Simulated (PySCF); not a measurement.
# Property calculation of AlHOF (part 1 of 2)

AlHOF, multiplicity 2, SMILES [O][AlH][F], computed with CCSD/def2-TZVP, UHF, sfX2C (PySCF 2.14.0).

The geometry comes from this level: PBE0-D4/def2-TZVP.

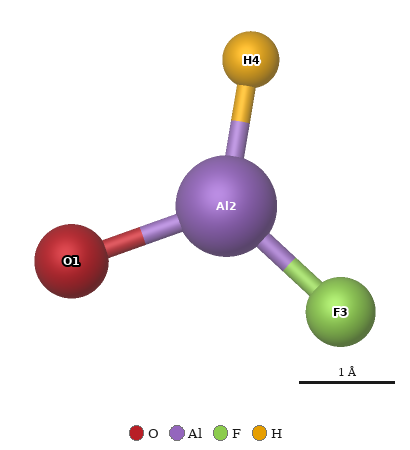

Fig. 1: The structure (ball-and-stick view, seen on its broad side; atoms are numbered from 1 in the order of the input). Sticks mark near contacts.

**The input (input.py)**
```python
from pyscf import gto, scf, cc

system = gto.Mole()
system.atom = '''
O   -0.128300  -1.061600   1.299400
Al   0.038200   0.026100  -0.037000
F   -1.126500  -0.010300  -1.192200
H    1.272100   0.985600  -0.090400
'''
system.spin = 1
system.verbose = 4
system.max_memory = 1860
system.basis = 'def2-tzvp'
system.build()

myscf = scf.UHF(system)
myscf = myscf.sfx2c1e()
myscf.max_cycle = 100
myscf = myscf.newton()
myscf.kernel()

mycc = cc.CCSD(myscf, frozen=7)
mycc.kernel()
energy = mycc.e_tot
print(f'total energy: {energy:.8f} hartree')
myscf.analyze()
quad = myscf.quad_moment()
dm_corr = mycc.make_rdm1(ao_repr=True)
dip_corr = myscf.dip_moment(system, dm_corr)
```

Run as:
```bash
OMP_NUM_THREADS=1 python input.py
```

**Output**
```
PySCF version 2.14.0

[INPUT] num. atoms = 4
[INPUT] num. electrons = 31
[INPUT] charge = 0
[INPUT] spin (= nelec alpha-beta = 2S) = 1
[INPUT] symmetry False subgroup None
[INPUT] Mole.unit = angstrom
[INPUT] Symbol           X                Y                Z      unit          X                Y                Z       unit  Magmom
[INPUT]  1 O     -0.128300000000  -1.061600000000   1.299400000000 AA   -0.242451861782  -2.006133253838   2.455510126260 Bohr   0.0
[INPUT]  2 Al     0.038200000000   0.026100000000  -0.037000000000 AA    0.072187537958   0.049321851851  -0.069919866609 Bohr   0.0
[INPUT]  3 F     -1.126500000000  -0.010300000000  -1.192200000000 AA   -2.128776479323  -0.019464179083  -2.252931485706 Bohr   0.0
[INPUT]  4 H      1.272100000000   0.985600000000  -0.090400000000 AA    2.403920603059   1.862514068371  -0.170831241661 Bohr   0.0

nuclear repulsion = 90.3172774147484
number of shells = 39
number of NR pGTOs = 163
number of NR cGTOs = 105
basis = def2-tzvp
ecp = {}

******** <class 'pyscf.soscf.newton_ah.SecondOrdersfX2C1eUHF'> ********
method = SecondOrdersfX2C1eUHF
initial guess = minao
damping factor = 0
level_shift factor = 0
DIIS = <class 'pyscf.scf.diis.CDIIS'>
diis_start_cycle = 1
diis_space = 8
diis_damp = 0
SCF conv_tol = 1e-09
SCF conv_tol_grad = None
SCF max_cycles = 100
direct_scf = True
direct_scf_tol = 1e-13
number electrons alpha = 16  beta = 15

******** <class 'pyscf.x2c.sfx2c1e.SpinFreeX2CHelper'> ********
approx = 1e
xuncontract = 1
******** <class 'pyscf.x2c.sfx2c1e.sfX2C1eUHF'> Newton solver flags ********
SCF tol = 1e-09
conv_tol_grad = None
max. SCF cycles = 100
direct_scf = True
direct_scf_tol = 1e-13
max_cycle_inner = 12
max_stepsize = 0.05
ah_start_tol = 1e+09
ah_level_shift = 0
ah_conv_tol = 1e-12
ah_lindep = 1e-14
ah_start_cycle = 1
ah_max_cycle = 40
ah_grad_trust_region = 2.5
kf_interval = 4
kf_trust_region = 5
canonicalization = True
Set conv_tol_grad to 3.16228e-05
  alpha nocc = 16  HOMO = -0.405620412460415  LUMO = 0.00817658469119698
  beta  nocc = 15  HOMO = -0.467563789564814  LUMO = -0.405620412460415

WARN: HOMO -0.405620412460415 >= LUMO -0.405620412460415

Initial guess E= -417.115818693845  |g|= 0.650124
macro= 0  E= -417.42975062656  delta_E= -0.313932  |g|= 0.410424  3 KF 16 JK
macro= 1  E= -417.482870156868  delta_E= -0.0531195  |g|= 0.16995  3 KF 18 JK
macro= 2  E= -417.48804455945  delta_E= -0.0051744  |g|= 0.000194095  4 KF 16 JK
macro= 3  E= -417.488044559713  delta_E= -2.62958e-10  |g|= 1.71969e-05  1 KF 3 JK
Canonicalize SCF orbitals
macro X = 4  E=-417.488044559713  |g|= 1.71969e-05  total 12 KF 58 JK
converged SCF energy = -417.488044559713  <S^2> = 0.75751202  2S+1 = 2.007498

******** <class 'pyscf.cc.uccsd.UCCSD'> ********
CC2 = 0
CCSD nocc = (np.int64(9), np.int64(8)), nmo = (98, 98)
frozen orbitals 7
max_cycle = 50
direct = 0
conv_tol = 1e-07
conv_tol_normt = 1e-06
diis_space = 6
diis_start_cycle = 0
diis_start_energy_diff = 1e+09
Init t2, MP2 energy = -0.508257813693807
Init E_corr(UCCSD) = -0.508257813742592
cycle = 1  E_corr(UCCSD) = -0.51342037999678  dE = -0.00516256625  norm(t1,t2) = 0.0806865
cycle = 2  E_corr(UCCSD) = -0.524988308642349  dE = -0.0115679286  norm(t1,t2) = 0.0249567
cycle = 3  E_corr(UCCSD) = -0.525351078473931  dE = -0.000362769832  norm(t1,t2) = 0.0154668
cycle = 4  E_corr(UCCSD) = -0.527259081948345  dE = -0.00190800347  norm(t1,t2) = 0.00707799
cycle = 5  E_corr(UCCSD) = -0.527318809569815  dE = -5.97276215e-05  norm(t1,t2) = 0.00264473
cycle = 6  E_corr(UCCSD) = -0.527211679336378  dE = 0.000107130233  norm(t1,t2) = 0.00151314
cycle = 7  E_corr(UCCSD) = -0.527214475397124  dE = -2.79606075e-06  norm(t1,t2) = 0.000729462
cycle = 8  E_corr(UCCSD) = -0.527247544848587  dE = -3.30694515e-05  norm(t1,t2) = 0.000451509
cycle = 9  E_corr(UCCSD) = -0.527252327105458  dE = -4.78225687e-06  norm(t1,t2) = 0.000341745
cycle = 10  E_corr(UCCSD) = -0.527253592222703  dE = -1.26511724e-06  norm(t1,t2) = 0.000290079
cycle = 11  E_corr(UCCSD) = -0.527250605925185  dE = 2.98629752e-06  norm(t1,t2) = 0.000224404
cycle = 12  E_corr(UCCSD) = -0.527248395952419  dE = 2.20997277e-06  norm(t1,t2) = 0.000155152
cycle = 13  E_corr(UCCSD) = -0.527246864309772  dE = 1.53164265e-06  norm(t1,t2) = 9.76748e-05
cycle = 14  E_corr(UCCSD) = -0.527248510254116  dE = -1.64594434e-06  norm(t1,t2) = 5.60595e-05
cycle = 15  E_corr(UCCSD) = -0.527249313483609  dE = -8.03229493e-07  norm(t1,t2) = 3.00041e-05
cycle = 16  E_corr(UCCSD) = -0.527249105079119  dE = 2.0840449e-07  norm(t1,t2) = 1.26818e-05
cycle = 17  E_corr(UCCSD) = -0.527248963097102  dE = 1.41982017e-07  norm(t1,t2) = 7.51427e-06
cycle = 18  E_corr(UCCSD) = -0.527248802494252  dE = 1.6060285e-07  norm(t1,t2) = 4.42735e-06
cycle = 19  E_corr(UCCSD) = -0.527248701819617  dE = 1.00674634e-07  norm(t1,t2) = 2.22662e-06
cycle = 20  E_corr(UCCSD) = -0.527248714279287  dE = -1.24596692e-08  norm(t1,t2) = 1.14429e-06
cycle = 21  E_corr(UCCSD) = -0.527248701013422  dE = 1.32658645e-08  norm(t1,t2) = 6.93325e-07
UCCSD converged
E(UCCSD) = -418.0152932607265  E_corr = -0.5272487010134221
total energy: -418.01529326 hartree
**** SCF Summaries ****
Total Energy =                        -417.488044559713103
Nuclear Repulsion Energy =              90.317277414748446
One-electron Energy =                 -761.737143837889676
Two-electron Energy =                  253.931821863428155
Two-electron Coulomb Energy =          290.952662696373238
DFT Exchange-Correlation Energy =      -37.020840832945083
HOMO-LUMO gap [eV] =                     0.000000000000000
**** MO energy ****
                             alpha | beta                alpha | beta
MO #1   energy= -58.6416025614738  | -58.6420189636244  occ= 1 | 1
MO #2   energy= -26.290856828246   | -26.2907048022405  occ= 1 | 1
MO #3   energy= -20.6250841305904  | -20.5868866685427  occ= 1 | 1
MO #4   energy= -4.94414483445528  | -4.94480176436229  occ= 1 | 1
MO #5   energy= -3.24461730491125  | -3.24525338098463  occ= 1 | 1
MO #6   energy= -3.24318456358063  | -3.24355778463056  occ= 1 | 1
MO #7   energy= -3.24185921478873  | -3.24260413447265  occ= 1 | 1
MO #8   energy= -1.55953099819073  | -1.55902498389863  occ= 1 | 1
MO #9   energy= -1.34125968402734  | -1.17664785118626  occ= 1 | 1
MO #10  energy= -0.697690950033147 | -0.695120062613625 occ= 1 | 1
MO #11  energy= -0.655580214726119 | -0.641687676434122 occ= 1 | 1
MO #12  energy= -0.639629272570591 | -0.639599589767186 occ= 1 | 1
MO #13  energy= -0.634773268377377 | -0.56616890174739  occ= 1 | 1
MO #14  energy= -0.599501294403315 | -0.500252551187859 occ= 1 | 1
MO #15  energy= -0.5501952509465   | -0.491572614792857 occ= 1 | 1
MO #16  energy= -0.498088009226916 | 0.0507563679077471 occ= 1 | 0
MO #17  energy= 0.0624533342983299 | 0.063990662888542  occ= 0 | 0
MO #18  energy= 0.087276179533556  | 0.0935561113638581 occ= 0 | 0
MO #19  energy= 0.124573201339745  | 0.138921624177337  occ= 0 | 0
MO #20  energy= 0.16848145563794   | 0.192924229669395  occ= 0 | 0
MO #21  energy= 0.241248169302204  | 0.247686613486352  occ= 0 | 0
MO #22  energy= 0.273441658391515  | 0.274210609147323  occ= 0 | 0
MO #23  energy= 0.296760995194801  | 0.300610284966094  occ= 0 | 0
MO #24  energy= 0.320976614023231  | 0.333065434095305  occ= 0 | 0
MO #25  energy= 0.333365342682956  | 0.335726697763428  occ= 0 | 0
MO #26  energy= 0.334163410095576  | 0.336367873200945  occ= 0 | 0
MO #27  energy= 0.424602154242954  | 0.449372895713584  occ= 0 | 0
MO #28  energy= 0.449685401159909  | 0.457806918448938  occ= 0 | 0
MO #29  energy= 0.530054667231329  | 0.5367340454676    occ= 0 | 0
MO #30  energy= 0.576951481998956  | 0.58471519753964   occ= 0 | 0
MO #31  energy= 0.649905657119535  | 0.664072936810244  occ= 0 | 0
MO #32  energy= 0.686368630579431  | 0.702915643858445  occ= 0 | 0
MO #33  energy= 0.69325578342076   | 0.733749554571095  occ= 0 | 0
MO #34  energy= 0.754252776852958  | 0.785568071137547  occ= 0 | 0
MO #35  energy= 0.841885916409901  | 0.844568069882694  occ= 0 | 0
MO #36  energy= 0.847673555932832  | 0.849709324374583  occ= 0 | 0
MO #37  energy= 0.864410031692492  | 0.878487198037766  occ= 0 | 0
MO #38  energy= 0.898151053370055  | 0.898903212425537  occ= 0 | 0
MO #39  energy= 0.905468479054001  | 0.909302401406921  occ= 0 | 0
MO #40  energy= 0.909338402338813  | 0.912265236165325  occ= 0 | 0
MO #41  energy= 0.944700246608066  | 0.948768667809949  occ= 0 | 0
MO #42  energy= 0.963016555568124  | 0.971551487457335  occ= 0 | 0
MO #43  energy= 1.00535718611668   | 1.00828704044841   occ= 0 | 0
MO #44  energy= 1.0062284813576    | 1.01714641469463   occ= 0 | 0
MO #45  energy= 1.04147148890986   | 1.04307410337209   occ= 0 | 0
MO #46  energy= 1.08487835953107   | 1.08579758739032   occ= 0 | 0
MO #47  energy= 1.105402124287     | 1.12555116962748   occ= 0 | 0
MO #48  energy= 1.17302066496517   | 1.17653405764933   occ= 0 | 0
MO #49  energy= 1.30673797809257   | 1.3177426159603    occ= 0 | 0
MO #50  energy= 1.35594695357077   | 1.364637844335     occ= 0 | 0
MO #51  energy= 1.77911697534773   | 1.85219432249941   occ= 0 | 0
MO #52  energy= 1.82104437765938   | 1.89274711200593   occ= 0 | 0
MO #53  energy= 2.01085739062135   | 2.02235227651205   occ= 0 | 0
MO #54  energy= 2.01915245226734   | 2.04868784879075   occ= 0 | 0
MO #55  energy= 2.11292127057284   | 2.11674628783083   occ= 0 | 0
MO #56  energy= 2.19041014861951   | 2.20103380004474   occ= 0 | 0
MO #57  energy= 2.21708564391433   | 2.22144270137635   occ= 0 | 0
MO #58  energy= 2.25026061182291   | 2.26161647994136   occ= 0 | 0
MO #59  energy= 2.28445807802614   | 2.29519992388234   occ= 0 | 0
MO #60  energy= 2.40304807637276   | 2.41177048306863   occ= 0 | 0
MO #61  energy= 2.4096496859091    | 2.42328201973328   occ= 0 | 0
MO #62  energy= 2.45555659110457   | 2.47050972434851   occ= 0 | 0
MO #63  energy= 2.55622167118788   | 2.55815963566423   occ= 0 | 0
MO #64  energy= 2.6747417066002    | 2.67507788256581   occ= 0 | 0
MO #65  energy= 2.78520714485585   | 2.81412356474484   occ= 0 | 0
MO #66  energy= 2.95068820399104   | 2.95160019357105   occ= 0 | 0
MO #67  energy= 3.00851807013922   | 3.01441626701442   occ= 0 | 0
MO #68  energy= 3.03803761069419   | 3.06441942963118   occ= 0 | 0
MO #69  energy= 3.14352403588629   | 3.25273305675337   occ= 0 | 0
MO #70  energy= 3.24172125826236   | 3.27645822176686   occ= 0 | 0
MO #71  energy= 3.61846622410839   | 3.64950510306753   occ= 0 | 0
MO #72  energy= 3.73808684793384   | 3.73813590292098   occ= 0 | 0
MO #73  energy= 3.84569892394334   | 3.84743542222319   occ= 0 | 0
MO #74  energy= 4.12983902548899   | 4.13097380518849   occ= 0 | 0
MO #75  energy= 4.4046152916704    | 4.40555082522267   occ= 0 | 0
MO #76  energy= 5.50821612047265   | 5.57142207784271   occ= 0 | 0
MO #77  energy= 5.51132150905533   | 5.57409907625037   occ= 0 | 0
MO #78  energy= 5.54471087285973   | 5.58834048031275   occ= 0 | 0
MO #79  energy= 5.55149142848451   | 5.59857661471623   occ= 0 | 0
MO #80  energy= 5.55998458588452   | 5.59874549681844   occ= 0 | 0
MO #81  energy= 5.59044637808343   | 5.61130359955881   occ= 0 | 0
MO #82  energy= 5.61168071447694   | 5.63560786302768   occ= 0 | 0
MO #83  energy= 6.69923966371724   | 6.79548947291033   occ= 0 | 0
MO #84  energy= 6.71308569363241   | 6.81330150708652   occ= 0 | 0
MO #85  energy= 6.97061838049064   | 6.99593798690961   occ= 0 | 0
MO #86  energy= 6.97487090682315   | 7.0584263854979    occ= 0 | 0
MO #87  energy= 7.12378573088553   | 7.15808562352024   occ= 0 | 0
MO #88  energy= 7.39141741801434   | 7.39159370090724   occ= 0 | 0
MO #89  energy= 7.39223249900266   | 7.39233991122021   occ= 0 | 0
MO #90  energy= 7.40288256701814   | 7.4031031512077    occ= 0 | 0
MO #91  energy= 7.40319300785372   | 7.40338320551857   occ= 0 | 0
MO #92  energy= 7.40610642819284   | 7.40623758550144   occ= 0 | 0
MO #93  energy= 7.40702857063366   | 7.40731199134589   occ= 0 | 0
MO #94  energy= 7.41734570071673   | 7.41866633453213   occ= 0 | 0
MO #95  energy= 8.12876542809168   | 8.12988920241246   occ= 0 | 0
MO #96  energy= 8.93166591480385   | 8.93185993929108   occ= 0 | 0
```

Timing: the PySCF run behind this (4 atoms in its input) took 2.6 min of wall time on one thread of Intel Xeon Platinum 8488C (Sapphire Rapids). The host was shared with other jobs, which can slow a run.
